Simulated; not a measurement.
## Ga2Se3 (alpha (ferroelectric) quintuple layer): band gap by G0W0 on HSE06

Aim: the quasiparticle gap of Ga2Se3 (alpha (ferroelectric) quintuple layer), starting from HSE06.

Program: the unnamed code. Level of theory: HSE06, then G0W0 on it, plane waves, PAW. Results are calculated unless marked as measured.

**1. The starting structure**

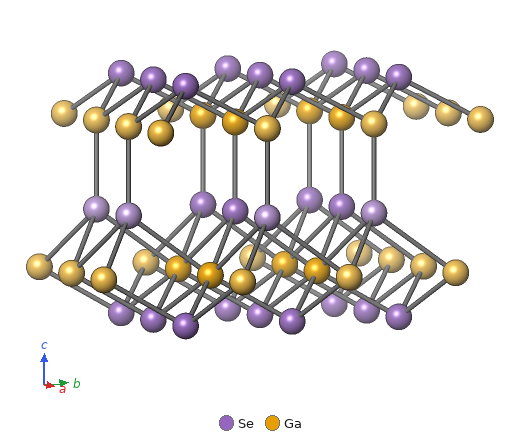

The starting structure, seen from the side, with the c axis up (selenium purple, gallium orange). 2×2×1 cells are drawn. Some periodic images of atoms are drawn too.

The cell holds 5 atoms: 3 Se and 2 Ga. Cell: a = 3.842 Å, b = 3.842 Å, c = 35.900 Å, α = 90.0°, β = 90.0°, γ = 120.0°. Vacuum lies along c.

The structure was relaxed with PBE. The runs that relaxed it are not among those shown. The Coulomb interaction is cut off across the vacuum.

**2. The starting point: HSE06**

The screened hybrid is the usual rung above semilocal functionals: a quarter of exact exchange, cut off beyond a few ångström.

This step: DFT, HSE06, plane waves, PAW; PAW set soft_1.

Input file input.yaml:

```yaml
crystal:
  lattice:
    - [3.8423570834, 0.0, 0.0]
    - [-1.9211785417, 3.3275788446, 0.0]
    - [0.0, 0.0, 35.9]
  atoms:
    - { symbol: Se, position: [0.0, 0.0, 0.5884270315] }
    - { symbol: Ga, position: [0.3333333333, 0.6666666667, 0.556571838] }
    - { symbol: Se, position: [0.3333333333, 0.6666666667, 0.4908311595] }
    - { symbol: Ga, position: [0.6666666667, 0.3333333333, 0.4462090722] }
    - { symbol: Se, position: [0.0, 0.0, 0.4115729685] }
  periodic: [true, true, false]
kpoints:
  mp_grid: { grid: [3, 3, 1] }
  band_path:
    path:
      - [0.0, 0.0, 0.0]
      - [0.5, 0.0, 0.0]
      - [0.3333333333, 0.3333333333, 0.0]
      - [0.15, 0.0, 0.0]
    npoints: 1
hamiltonian:
  xc: hse06
  pseudopotentials: { kind: paw, paw: { folder: soft_1 } }
scf:
  occupations: { method: fixed }
  n_extra_bands: 5
  convergence: { dr2_threshold: 1.0e-10 }
output:
  eigenvalues: true
  write_density: true
  write_potential: true
  elf: true
  volumetric_format: npy
```

Run with:

```console
$ dft run input.yaml --threads 4 --pin off --max-ram 17510MiB --backend cpu --events-out ev --progress --plain --runs-dir out
```

Numbers of over 12 decimals in the logs are rounded to 6 here.

Output:

```text
scf.n_extra_bands = 5 over 37 filled bands (N_el = 74.0): the run solves 42 bands
exact exchange: scf.exx.singularity resolves to wigner_seitz, which cuts the screened interaction at the faces of the exchange supercell's Wigner-Seitz cell, so that each pair interacts once, at the shortest of its separations (the periodic images that this leaves out come, for a point-like exchange hole, to about 0.001 eV on a filled level). The cut falls within the interaction's reach, and what an exchange supercel [...]
Engine: dft, aarch64-unknown-linux-gnu
Pseudopotentials: kind: paw
Pseudopotential: Se, paw, valence charge 16, recommended cutoff 420 eV (normal), soft_1/Se.paw
Pseudopotential: Ga, paw, valence charge 13, recommended cutoff 420 eV (normal), soft_1/Ga.paw
Functional definition: HSE06
  parameter a = 0.25
  parameter omega = 0.11/bohr
  exchange = pbe_x - a*pbe_x_sr(omega) + a*exact_x_sr(omega)
  correlation = pbe_c
davidson cushion auto → on  (no smearing: the cushion is to keep the highest requested band from converging to the state above it; pin scf.eigensolver.cushion to override)
Crystal: 5 atoms, lattice volume = 459.008 Å³
Basis set: ecut = 420 eV, 8927 PW (Γ)
Bands: 42, of which v1, the nominal top of the filled ones, is band 37 counted from 1 (36 counted from 0)
Symmetry: 6 space group operations
Space group: P3m1 (ITA 156), of the structure as read, at distance tolerance 7.7e-5 Å
k-points: 3 of 9 (time reversal used)
Non-local potential: Se, projectors of the file, l = 0: 2, l = 1: 2, l = 2: 3, l = 3: 1
Non-local potential: Ga, projectors of the file, l = 0: 2, l = 1: 2, l = 2: 3, l = 3: 1
PAW form: soft (Blöchl's): semilocal exchange-correlation on the pseudo side does not see the compensation charge
PAW frozen core: Se, regenerated for the run's functional, and the local potential with it (the file was generated under x = pbe(κ = 0.804, μ = 0.219515), c = pbe(β = 0.066725))
PAW frozen core: Ga, regenerated for the run's functional, and the local potential with it (the file was generated under x = pbe(κ = 0.804, μ = 0.219515), c = pbe(β = 0.066725))
PAW one-centre angular grid: Se, 590 points (default); XC on 64 Gauss nodes
PAW one-centre angular grid: Ga, 590 points (default); XC on 64 Gauss nodes
Initial density: superposition of atomic densities (neutral atoms: chi_scale 0, normalization atom)
Initial wavefunctions: pseudopotential atomic-orbital guess
Functional: x = pbe(κ = 0.804, μ = 0.219515), c = pbe(β = 0.066725), warm-up for x = pbe(κ = 0.804, μ = 0.219515) + 0.25 (exact − pbe) at short range (hse, ω = 0.207870 Å⁻¹), c = pbe(β = 0.066725); HSE06 as pw.x's `hse` composes it (authors' and Libxc's form: `xc: wpbeh`)
iter 1 solved again at ethr=3.56e-3 eV; its pass at ethr=1.00e-1 eV (dr2=2.63e0 eV) is discarded
SCF iter   1: F=—  HF=-23975.819068 eV  |F-HF|=—  |Δ(HF+E_count)|=         —  Δρ=2.04e-2  dr2=2.50e0  ethr=3.56e-3  ⟨swp⟩=5.3  Hψ=687  notcnv=0
preconditioner: auto → none  [insulator: Δε(μ)=1.775 eV  Ē_g=12.780 eV  n_scr=64 (ndim 8)  ℏωp=11.5 eV  f_vac=0.722]
SCF iter   2: F=—  HF=-23977.453302 eV  |F-HF|=—  |Δ(HF+E_count)|=    1.63e0  Δρ=2.65e-2  dr2=1.23e2  ethr=3.38e-3  ⟨swp⟩=6.7  Hψ=347  notcnv=0  defer=4  recentre
SCF iter   3: F=—  HF=-23975.855466 eV  |F-HF|=—  |Δ(HF+E_count)|=    1.60e0  Δρ=1.78e-2  dr2=4.04e0  ethr=3.38e-3  ⟨swp⟩=4.7  Hψ=326  notcnv=0
SCF iter   4: F=—  HF=-23975.620131 eV  |F-HF|=—  |Δ(HF+E_count)|=   2.35e-1  Δρ=1.50e-2  dr2=2.43e0  ethr=3.38e-3  ⟨swp⟩=2.0  Hψ=279  notcnv=0
SCF iter   5: F=—  HF=-23975.428077 eV  |F-HF|=—  |Δ(HF+E_count)|=   1.92e-1  Δρ=1.11e-2  dr2=1.25e0  ethr=3.28e-3  ⟨swp⟩=2.0  Hψ=279  notcnv=0
SCF iter   6: F=—  HF=-23975.333626 eV  |F-HF|=—  |Δ(HF+E_count)|=   9.45e-2  Δρ=4.62e-3  dr2=3.49e-1  ethr=1.69e-3  ⟨swp⟩=3.7  Hψ=296  notcnv=0
SCF iter   7: F=—  HF=-23975.521384 eV  |F-HF|=—  |Δ(HF+E_count)|=   1.88e-1  Δρ=7.01e-3  dr2=6.73e0  ethr=4.72e-4  ⟨swp⟩=4.7  Hψ=315  notcnv=0  recentre
SCF iter   8: F=—  HF=-23975.391286 eV  |F-HF|=—  |Δ(HF+E_count)|=   1.30e-1  Δρ=2.52e-3  dr2=8.43e-1  ethr=4.72e-4  ⟨swp⟩=2.7  Hψ=282  notcnv=0
SCF iter   9: F=—  HF=-23975.373414 eV  |F-HF|=—  |Δ(HF+E_count)|=   1.79e-2  Δρ=2.23e-3  dr2=6.66e-1  ethr=4.72e-4  ⟨swp⟩=2.0  Hψ=279  notcnv=0
[...]
SCF 1 stopped early in 15 iterations: F = -23975.308294 eV  dr2 = 7.82e-5
  greatest PAW one-centre occupation: 1.000 electrons in one spin orbital (limit 2), on the Se atom at site 4 (counted from 0), in its partial waves of l = 2
Initial density: handed on by an earlier stage of this run
Initial wavefunctions: those handed on with the density
Functional: x = pbe(κ = 0.804, μ = 0.219515) + 0.25 (exact − pbe) at short range (hse, ω = 0.207870 Å⁻¹), c = pbe(β = 0.066725); HSE06 as pw.x's `hse` composes it (authors' and Libxc's form: `xc: wpbeh`)
Exchange kernel: α = 0.2500, screened, ω = 0.2079 Å⁻¹, Wigner–Seitz truncation, v(0) = 977.3095 eV·Å³, q-mesh 3×3×1, nearest image of the exchange supercell L = 11.53 Å, pair-density grid 18×18×150, without the augmentation charges, whose exchange is taken in its separable form by FFT convolution over the k-point mesh (sized by the pseudopotential files, 24×24×240 at the most), smooth part of the exact exchange by density-matrix convolution
Frozen-core exchange: fock
[...]
preconditioner: auto → none  [insulator: Δε(μ)=2.012 eV  Ē_g=15.570 eV  n_scr=64 (ndim 8)  ℏωp=11.5 eV  f_vac=0.728]
[...]
SCF 2 stopped early in 7 iterations: F = -23980.923840 eV  dr2 = 1.10e-5
  greatest PAW one-centre occupation: 1.000 electrons in one spin orbital (limit 2), on the Se atom at site 2 (counted from 0), in its partial waves of l = 2
hybrid outer 1: dexx = +2.963e-2 eV, tail = 2.43e-4 eV
Exchange kernel: α = 0.2500, screened, ω = 0.2079 Å⁻¹, Wigner–Seitz truncation, v(0) = 977.3095 eV·Å³, q-mesh 3×3×1, nearest image of the exchange supercell L = 11.53 Å, pair-density grid 18×18×150, without the augmentation charges, whose exchange is taken in its separable form by FFT convolution over the k-point mesh (sized by the pseudopotential files, 24×24×240 at the most), smooth part of the exact exchange by density-matrix convolution
Frozen-core exchange: fock
SCF iter   1: F=—  HF=-23980.923704 eV  |F-HF|=—  |Δ(HF+E_count)|=         —  Δρ=3.23e-5  dr2=7.38e-6  ethr=1.64e-6  ⟨swp⟩=4.3  Hψ=293  notcnv=0
preconditioner: auto → none  [insulator: Δε(μ)=1.957 eV  Ē_g=15.454 eV  n_scr=64 (ndim 8)  ℏωp=11.5 eV  f_vac=0.728]
SCF iter   2: F=—  HF=-23980.923712 eV  |F-HF|=—  |Δ(HF+E_count)|=   7.89e-6  Δρ=2.49e-5  dr2=2.94e-6  ethr=9.13e-9  ⟨swp⟩=5.0  Hψ=510  notcnv=0
SCF iter   3: F=—  HF=-23980.923711 eV  |F-HF|=—  |Δ(HF+E_count)|=   7.54e-7  Δρ=9.85e-6  dr2=3.36e-7  ethr=3.57e-9  ⟨swp⟩=3.0  Hψ=315  notcnv=0
SCF iter   4: F=—  HF=-23980.923712 eV  |F-HF|=—  |Δ(HF+E_count)|=   3.95e-7  Δρ=3.61e-6  dr2=3.80e-7  ethr=3.92e-10  ⟨swp⟩=5.7  Hψ=359  notcnv=0
SCF iter   5: F=—  HF=-23980.923712 eV  |F-HF|=—  |Δ(HF+E_count)|=   3.81e-9  Δρ=2.64e-6  dr2=3.01e-7  ethr=3.92e-10  ⟨swp⟩=4.3  Hψ=323  notcnv=0
iter 6 solved again at ethr=3.28e-11 eV; its pass at ethr=3.92e-10 eV (dr2=2.42e-8 eV) is discarded
SCF iter   6: F=—  HF=-23980.923712 eV  |F-HF|=—  |Δ(HF+E_count)|=   5.08e-8  Δρ=8.49e-7  dr2=2.88e-8  ethr=3.28e-11  ⟨swp⟩=3.3  Hψ=585  notcnv=0
SCF iter   7: F=—  HF=-23980.923712 eV  |F-HF|=—  |Δ(HF+E_count)|=   4.33e-9  Δρ=3.05e-7  dr2=1.30e-9  ethr=3.22e-11  ⟨swp⟩=3.7  Hψ=305  notcnv=0
SCF iter   8: F=—  HF=-23980.923712 eV  |F-HF|=—  |Δ(HF+E_count)|=   6.02e-9  Δρ=2.60e-7  dr2=1.61e-9  ethr=1.93e-12 (applied; sched 1.00e-12)  ⟨swp⟩=7.3  Hψ=441  notcnv=0
SCF iter   9: F=-23980.923712 eV  HF=-23980.923712 eV  |F-HF|=3.60e-10  |Δ(HF+E_count)|=  2.80e-10  Δρ=6.81e-8  dr2=4.94e-11  ethr=1.34e-12 (applied; sched 1.00e-12)  ⟨swp⟩=3.7  Hψ=313  notcnv=0
SCF 3 converged in 9 iterations: F = -23980.923712 eV  dr2 = 4.94e-11
hybrid outer 2: dexx = +4.069e-6 eV, tail = 1.43e-7 eV, Δε = 4.61e-3 eV (about 1.73e-4 eV left of the loop's levels)
NSCF: frozen V_eff on 4 k-points
WARN: The output density's exchange-correlation potential varies sharply where the density is thin. Do not read a vacuum level from v_tot or v_xc, or from such a field of the output density. On a cell that repeats whose density bears no net charge and no dipole along the vacuum's axis use v_es (v_loc + v_h of the components); under efield.dipole_correction with no amplitude use v_es + v_field, which holds any externa [...]
hybrid SCF converged: 2 outer / 16 inner (+15 warm-up), last move |dexx| = 4.07e-6 eV, tail = 1.43e-7 eV
Stability not checked: this state was not tested for a lower state beside it, because the functional holds exact exchange (a hybrid, or Hartree-Fock), whose exchange loop this test does not read (fock_operator; see scf.lower_state_search)
Free energy (F): -23980.923711 eV
Frozen-core exchange: fock
Harris-Foulkes:  -23980.923711 eV  (|F-HF|=3.60e-10)
Internal energy: -23980.923711 eV  (E = F + TS)
E sigma→0 (E₀):  -23980.923711 eV
Fermi energy:    -6.174173 eV
--- Per-component energies (eV) ---
  E_band       = -2453.174640
  E_kinetic    = 550.643978
  E_local      = -250102.664950  (includes V_loc(G=0)·N_el)
  E_nonlocal   = -1248.784856
  E_hartree    = 125169.693131
  E_xc         = -306.637865
  E_vxc        = -305.189988  (∫ρ·V_xc dr)
  E_exx        = -300.935819  (= α·E_x^exact, valence–valence)
  E_paw        = -10154.625812  (= ΣΔE_a)
  E_vpaw       = -1084.691407  (= ΣTr[D̂ρ^β])
  E_aug_tail   = -0.001585  (compensation charges beyond the density's cutoff)
  E_ewald      = 112415.378479
  E_core_change = -2.988412  (= ΣΔE_core)
  E_smearing   = -0.000000  (= −TS)
  E_closure    = -0.000000  (closes the sum)
  Σ components = -23980.923711   (vs F -23980.923711, Δ=1.82e-11)
--- Band table (eV) ---
  k-point 0: bands = [... 33 lower, -6.3955, -6.3955, -6.2475, -6.2475, -4.2176, -3.1709, -1.4319, -0.8914, ... 1 higher]
  k-point 1: bands = [... 33 lower, -8.0404, -7.9519, -7.0474, -6.1742, -3.7277, -3.0981, -1.8996, -0.3659, ... 1 higher]
  k-point 2: bands = [... 33 lower, -8.9071, -8.5608, -8.0205, -6.4714, -3.2002, -2.5791, -0.9137, -0.0206, ... 1 higher]
  the weakly bound empty levels are not read free of the cell's end (exact_exchange)
```

Wall time 90 s (4 threads of Arm Neoverse V1, shared host); peak memory 3.1 GiB; 5.6 min of CPU time.

This step gave:

* gap: 1.792 eV
* valence top at: k = (0.150, 0.000, 0.000)
* conduction bottom at: Γ
* least direct gap: 2.030 eV
* cell height: 35.90 Å
* thickness between outer atoms: 6.349 Å
* ionisation potential (top face): 5.403 eV
* electron affinity (top face): 3.611 eV
* exact-exchange fraction: 0.25

The gap is indirect, with the least direct gap 0.24 eV higher.

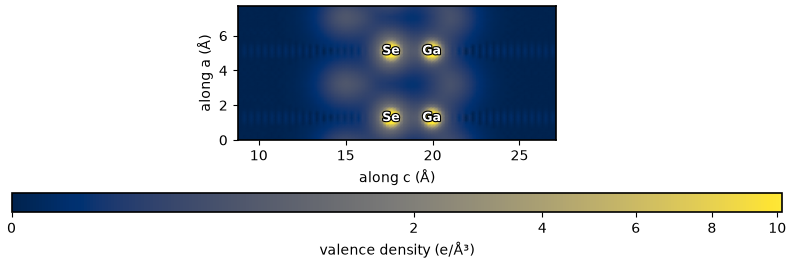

Valence density in the ca plane at fractional y = 0.667, with atoms of Ga and Se within 0.2 Å of it. It is the smooth field of the valence electrons, not physical close to the nuclei. The colour scale is stretched toward low values. The far vacuum is left out of the map.

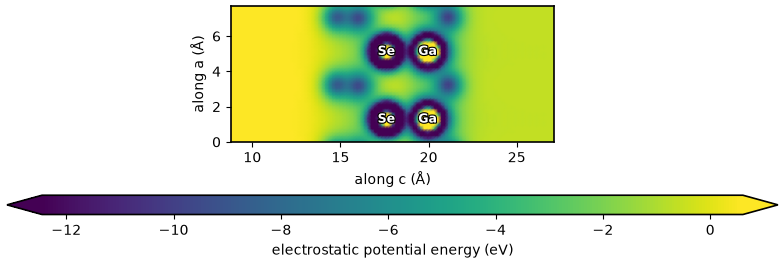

Electrostatic potential energy in the ca plane at fractional y = 0.667, with atoms of Ga and Se within 0.2 Å of it. With pseudopotentials it is smooth inside the atoms' cores, unlike the true potential. The far vacuum is left out of the map.

(Part 1 of 2 ends here.)

[Paths, hosts, dates, memory and timing lines, banners, echoed tables and standing remarks are left out of the program output.]

[Logs are printed without paths, hosts, clocks, repeated set-up lines and the standing remarks that a program may print on its own settings, such as how far it seeks lower states.]

[Runs of the session that timed out or met a known fault of the program may be left out.]

[Cells called generated may have been cut or substituted from an entry of the Crystallography Open Database or the Materials Project.]

[Hosts, paths, dates, database ids (printed as entryN), source tags and the programs' standing remarks are cut or masked in the printed files.]
